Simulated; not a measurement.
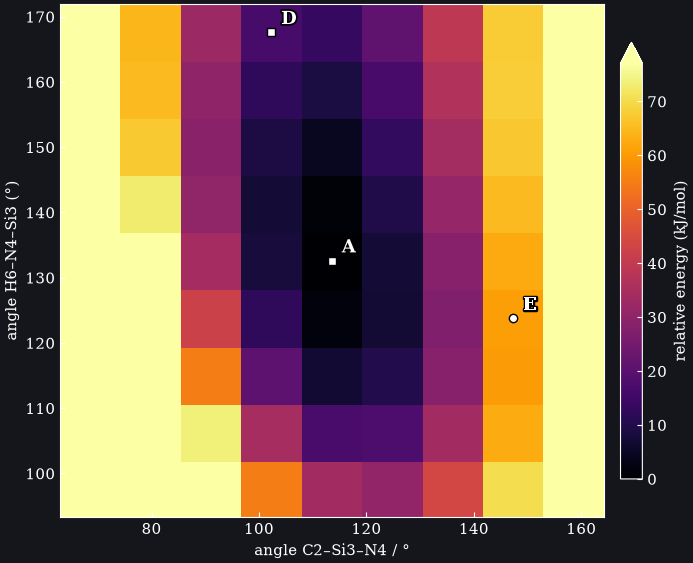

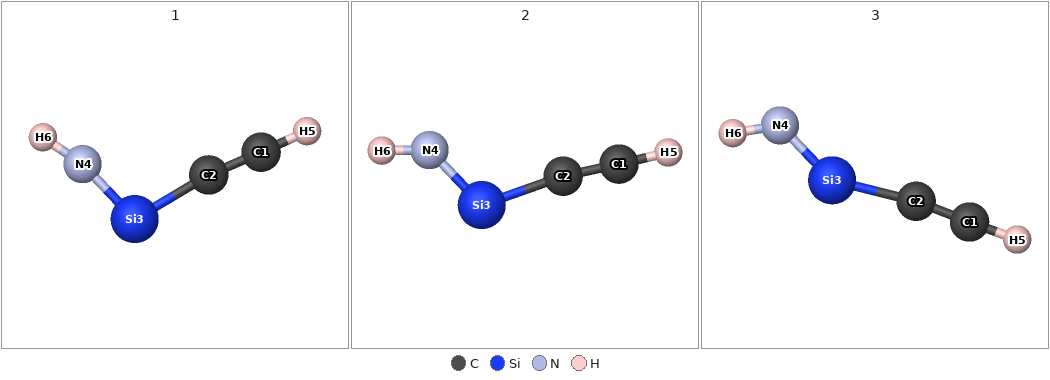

C2H2NSi, SMILES C#C[Si]=N, spin multiplicity 2. The first coordinate is: angle C2–Si3–N4; the second: angle H6–N4–Si3. Nothing is relaxed (all other coordinates rigid). The scan uses a 9 × 9 grid. Points are written as (first, second). Energies are in kJ/mol, from the lowest grid point. The calculation used UKS CAM-B3LYP-D4/def2-SVP.

Drawn: one coloured cell a grid point, one colour for all values above the top of the scale, lettered points. The numbered pictures are the structures at these points, in random order.

Q: Which structure belongs to which point?

A: A is structure 2: (113.6°, 132.6°), 0 kJ/mol; D is structure 1: (102.3°, 167.6°), 16 kJ/mol; E is structure 3: (147.3°, 123.8°), 61 kJ/mol.

Timing: the run behind this (6 atoms in its input) needed 9.8 min of wall time on one thread of Intel Xeon Platinum 8259CL (Skylake/Cascade Lake). The host was shared, so the time is rough. The program was a development build.
